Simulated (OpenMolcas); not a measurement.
Excited-state calculation of CH8Si2 (part 1 of 3)

- system: CH8Si2, SMILES [SiH3]C[SiH3]
- method: CASPT2/ANO-XS-VDZP, DKH2 (OpenMolcas 26.06)

The geometry comes from this level: PBE0-D4/def2-TZVP.

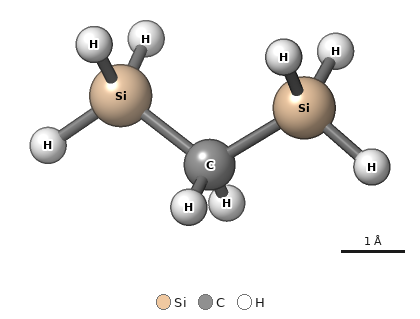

Figure 1. The input geometry (ball-and-stick view, seen at a tilt).

### The input
```
>>> EXPORT MOLCAS_PRINT=2
&GATEWAY
COORD
11
angstrom
Si      -1.158980       1.034720      -0.344660
C       -0.286340      -0.621440      -0.365590
Si       1.335180      -0.652340       0.569590
H       -2.435800       0.976800      -1.106490
H       -0.293510       2.078920      -0.955560
H       -1.463790       1.436810       1.054620
H       -0.954100      -1.377620       0.060730
H       -0.099440      -0.908830      -1.405770
H        1.110650      -0.304370       1.998260
H        2.282060       0.336720      -0.011600
H        1.964060      -1.999380       0.506460
BASIS = ANO-XS-VDZP
GROUP = NoSym
RICD
&SEWARD
RELATIVISTIC = R02E00
&RASSCF
FILEORB = $CurrDir/step2.RasOrb
SPIN = 1
NACTEL = 8 0 0
INACTIVE = 17
RAS2 = 8
CIROOT = 3 3 1
ORBLISTING = Nothing
ORBAPPEAR = Compact
PRWF = 0.1
&CASPT2
MULTISTATE = all
IPEA = 0.25
IMAGINARY = 0.1
```

Run on 1 thread of Intel Xeon (Granite Rapids), 64 GiB of memory available, shared host.

Run as:
```bash
export MOLCAS_MEM=1860
pymolcas step8.input > step8.log
```

### Log
```
--- Start Module: gateway ---

                                              &GATEWAY

                       available to each process: 1.9 GB of memory, 1 thread

++    Symmetry information:
      ---------------------

                    Character Table for C1

                             E
                    a        1  x, y, xy, Rz, z, xz, Ry, yz, Rx, I
--

++    Basis set information:
      ----------------------

      Basis set label: SI.ANO-XS...4S3P1D.

      Electronic valence basis set:
      ------------------
      Associated Effective Charge  14.000000 au
      Associated Actual Charge     14.000000 au
      Nuclear Model: Finite nucleus - Gaussian distribution
        Gaussian exponent, Xi/bohr**(-2):  4.34677E+08

      Shell  nPrim  nBasis  Cartesian Spherical Contaminant
         s      11       4        X
         p       7       3        X
         d       1       1                 X

      Basis set label: C.ANO-XS...3S2P1D.

      Electronic valence basis set:
      ------------------
      Associated Effective Charge   6.000000 au
      Associated Actual Charge      6.000000 au
      Nuclear Model: Finite nucleus - Gaussian distribution
        Gaussian exponent, Xi/bohr**(-2):  6.80775E+08

      Shell  nPrim  nBasis  Cartesian Spherical Contaminant
         s       8       3        X
         p       4       2        X
         d       1       1                 X

      Basis set label: SI.ANO-XS...4S3P1D.

      Electronic valence basis set:
      ------------------
      Associated Effective Charge  14.000000 au
      Associated Actual Charge     14.000000 au
      Nuclear Model: Finite nucleus - Gaussian distribution
        Gaussian exponent, Xi/bohr**(-2):  4.34677E+08

      Shell  nPrim  nBasis  Cartesian Spherical Contaminant
         s      11       4        X
         p       7       3        X
         d       1       1                 X

      Basis set label: H.ANO-XS...2S1P.

      Electronic valence basis set:
      ------------------
      Associated Effective Charge   1.000000 au
      Associated Actual Charge      1.000000 au
      Nuclear Model: Finite nucleus - Gaussian distribution
        Gaussian exponent, Xi/bohr**(-2):  2.12482E+09

      Shell  nPrim  nBasis  Cartesian Spherical Contaminant
         s       4       2        X
         p       1       1        X
--

++    Molecular structure info:
      -------------------------

                    ************************************************
                    **** Cartesian Coordinates / bohr, angstrom ****
                    ************************************************

     Center  Label                x              y              z                     x              y              z
        1      SI1             -2.190155       1.955337      -0.651313             -1.158980       1.034720      -0.344660
        2      C2              -0.541104      -1.174351      -0.690865             -0.286340      -0.621440      -0.365590
        3      SI3              2.523125      -1.232744       1.076369              1.335180      -0.652340       0.569590
        4      H4              -4.602995       1.845884      -2.090963             -2.435800       0.976800      -1.106490
        5      H5              -0.554654       3.928589      -1.805747             -0.293510       2.078920      -0.955560
        6      H6              -2.766162       2.715177       1.992943             -1.463790       1.436810       1.054620
        7      H7              -1.802988      -2.603325       0.114763             -0.954100      -1.377620       0.060730
        8      H8              -0.187914      -1.717440      -2.656520             -0.099440      -0.908830      -1.405770
        9      H9               2.098824      -0.575176       3.776164              1.110650      -0.304370       1.998260
       10      H10              4.312468       0.636309      -0.021921              2.282060       0.336720      -0.011600
       11      H11              3.711535      -3.778281       0.957071              1.964060      -1.999380       0.506460

                    ***************************************
                    *    InterNuclear Distances / bohr    *
                    ***************************************

               1 SI1           2 C2            3 SI3           4 H4            5 H5            6 H6
    1 SI1      0.000000
    2 C2       3.537780        0.000000
    3 SI3      5.946743        3.537799        0.000000
    4 H4       2.811827        5.251767        8.384004        0.000000
    5 H5       2.810926        5.223327        6.664733        4.561587        0.000000
    6 H6       2.810913        5.223231        6.663538        4.561569        4.559954        0.000000
    7 H7       4.638768        2.069626        4.638796        5.700941        6.921892        5.722039
    8 H8       4.638870        2.069659        4.638871        5.701760        5.721535        6.921919
    9 H9       6.663437        5.223273        2.810929        9.230336        7.647390        6.137947
   10 H10      6.664839        5.223327        2.810934        9.231982        6.140849        7.647770
   11 H11      8.383986        5.251770        2.811816       10.490622        9.231976        9.230309

               7 H7            8 H8            9 H9           10 H10          11 H11
    7 H7       0.000000
    8 H8       3.327652        0.000000
    9 H9       5.722183        6.921948        0.000000
   10 H10      6.921901        5.721424        4.559974        0.000000
   11 H11      5.700874        5.701825        4.561579        4.561594        0.000000

                    *******************************************
                    *    InterNuclear Distances / angstrom    *
                    *******************************************

               1 SI1           2 C2            3 SI3           4 H4            5 H5            6 H6
    1 SI1      0.000000
    2 C2       1.872112        0.000000
    3 SI3      3.146881        1.872123        0.000000
    4 H4       1.487955        2.779115        4.436624        0.000000
    5 H5       1.487478        2.764066        3.526825        2.413888        0.000000
    6 H6       1.487471        2.764015        3.526193        2.413878        2.413024        0.000000
    7 H7       2.454730        1.095199        2.454745        3.016808        3.662908        3.027972
    8 H8       2.454784        1.095216        2.454785        3.017242        3.027706        3.662922
    9 H9       3.526139        2.764037        1.487479        4.884483        4.046825        3.248062
   10 H10      3.526881        2.764065        1.487482        4.885355        3.249597        4.047025
   11 H11      4.436614        2.779117        1.487949        5.551398        4.885351        4.884469

               7 H7            8 H8            9 H9           10 H10          11 H11
    7 H7       0.000000
    8 H8       1.760917        0.000000
    9 H9       3.028049        3.662937        0.000000
   10 H10      3.662912        3.027647        2.413034        0.000000
   11 H11      3.016773        3.017276        2.413884        2.413892        0.000000

                    **************************************
                    *    Valence Bond Angles / degree    *
                    **************************************
                          Atom centers                 Phi
                      4 H4       1 SI1      5 H5       108.44
                      4 H4       1 SI1      6 H6       108.44
                      5 H5       1 SI1      6 H6       108.41
                      7 H7       2 C2       8 H8       107.01
                      9 H9       3 SI3     10 H10      108.41
                      9 H9       3 SI3     11 H11      108.44
                     10 H10      3 SI3     11 H11      108.44
--

            Nuclear Potential Energy            151.52995063 au

--- Stop Module: gateway /rc=_RC_ALL_IS_WELL_ ---

--- Start Module: seward ---

                                              &SEWARD

                       available to each process: 1.9 GB of memory, 1 thread

               SEWARD will generate:
                  Multipole Moment integrals up to order  2
                  Kinetic Energy integrals
                  Nuclear Attraction integrals (finite nuclei - Gaussian type)
                  One-Electron Hamiltonian integrals
                  Velocity integrals
                  Relativistic Douglas-Kroll-Hess integrals:
                    - Parametrization         : EXP
                    - DKH order of Hamiltonian: 2
                    - DKH order of Properties : 0
                         - multipole moment operators
                         - electric potential operators
                         - contact operators
                  Orbital angular momentum around (  0.0399   0.0865   0.0509 )
                  Velocity quadrupole around (  0.0399   0.0865   0.0509 )
                  RI decomposed two-electron repulsion integrals stored Cholesky style
                   - acCD auxiliary basis
                   - CD Threshold:   1.00E-04

                   Integrals are discarded if absolute value <: 1.00E-14
                   Integral cutoff threshold is set to       <: 1.00E-16

            Nuclear Potential Energy            151.52995063 au

      Basis set specifications :
      Symmetry species         a
      Basis functions           90

--- Stop Module: seward /rc=_RC_ALL_IS_WELL_ ---

--- Start Module: rasscf ---

                                              &RASSCF

                       available to each process: 1.9 GB of memory, 1 thread

      Header of the ONEINT file:
      --------------------------

      OrdInt status: non-squared

      Cartesian coordinates in angstrom:
      -----------------------------------------------------
      No.  Label        X            Y            Z
      -----------------------------------------------------
       1   SI1       -1.15898000   1.03472000  -0.34466000
       2   C2        -0.28634000  -0.62144000  -0.36559000
       3   SI3        1.33518000  -0.65234000   0.56959000
       4   H4        -2.43580000   0.97680000  -1.10649000
       5   H5        -0.29351000   2.07892000  -0.95556000
       6   H6        -1.46379000   1.43681000   1.05462000
       7   H7        -0.95410000  -1.37762000   0.06073000
       8   H8        -0.09944000  -0.90883000  -1.40577000
       9   H9         1.11065000  -0.30437000   1.99826000
      10   H10        2.28206000   0.33672000  -0.01160000
      11   H11        1.96406000  -1.99938000   0.50646000
      -----------------------------------------------------
      Nuclear repulsion energy =  151.52995063

++    Wave function specifications:
      -----------------------------

      Number of closed shell electrons          34
      Number of electrons in active shells       8
      Max number of holes in RAS1 space          0
      Max nr of electrons in RAS3 space          0
      Number of inactive orbitals               17
      Number of active orbitals                  8
      Number of secondary orbitals              65
      Spin quantum number                      0.0
      State symmetry                             1
--

++    Orbital specifications:
      -----------------------

      Symmetry species                           1
                                                 a
      Frozen orbitals                            0
      Inactive orbitals                         17
      Active orbitals                            8
      RAS1 orbitals                              0
      RAS2 orbitals                              8
      RAS3 orbitals                              0
      Secondary orbitals                        65
      Deleted orbitals                           0
      Number of basis functions                 90
--

++    CI expansion specifications:
      ----------------------------

      Number of CSFs                          1764
      Number of spin combinations             2485
      Number of determinants                  4900
      Number of root(s) required                 3
      Root chosen for geometry opt.              3
      CI roots used                              1     2     3
      weights                                0.333 0.333 0.333
      highest root included in the CI            3
      max. size of the explicit Hamiltonian    200
--

++    Optimization specifications:
      ----------------------------

      RASSCF algorithm: LK RI/DF
      Maximum number of macro iterations       200
      Maximum number of SX iterations          100
      Threshold for RASSCF energy            1.000E-08
      Threshold for max MO rotation          1.000E-01
      Threshold for max BLB element          1.000E-04
      Level shift parameter                  5.000E-01
      Make Quasi-Newton update
--

      The MO-coefficients are taken from the file:
      step2.RasOrb
      Title: RASSCF average (pseudo-natural) orbitals

      Total molecular charge    0.00

      ************************************************************************************************************************
      *                                            Wave function control section                                             *
      ************************************************************************************************************************

                                         RASSCF iterations: Energy and convergence statistics
                                         ----------------------------------------------------

          iter iter root      energy       change     param      element    value   shift minimum  type update hh:mm:ss
 Nr of preliminary CI iterations:   4
        1   1    6    0  -621.36057793    0.00E+00   5.62E-04   15  19 1 -5.34E-05   0.24   0.00    SX    NO    0:00:00
        2   1    5    0  -621.36057803   -1.04E-07*  4.55E-04   15  19 1 -4.40E-05   0.24   0.00    SX    NO    0:00:00
        3   1    5    0  -621.36057807   -3.96E-08*  3.67E-04   15  19 1 -3.57E-05   0.24   0.00    SX    NO    0:00:00
        4   6    5    0  -621.36058009   -2.02E-06*  7.27E-05   12  24 1 -2.88E-05   0.24   0.00    SX    NO    0:00:00
        5   1    5    0  -621.36058011   -1.83E-08* -9.15E-05   14  52 1 -2.64E-05   0.24   1.56    QN   YES    0:00:00
        6   4    5    0  -621.36058013   -1.55E-08*  5.90E-05   12  53 1 -1.38E-05   0.24   0.96    QN   YES    0:00:00
        7   1    4    0  -621.36058013   -3.26E-09   1.06E-04   12  24 1  5.77E-06   0.24   2.50    QN   YES    0:00:00
      Convergence after  7 iterations
        8   3    4    0  -621.36058013   -3.34E-09   1.06E-04   22  55 1 -4.18E-06   0.24   2.50    QN   YES    0:00:00

      ************************************************************************************************************************
                                                      Wave function printout:
                       occupation of active orbitals, and spin coupling of open shells (u,d: Spin up or down)
      ************************************************************************************************************************

      Note: transformation to natural orbitals
      has been made, which may change the order of the CSFs.
```

The OpenMolcas run behind this (11 atoms in its input) took 14 s (wall time) on one thread of Intel Xeon 6975P-C (Granite Rapids). The machine was shared, so the time is rough.
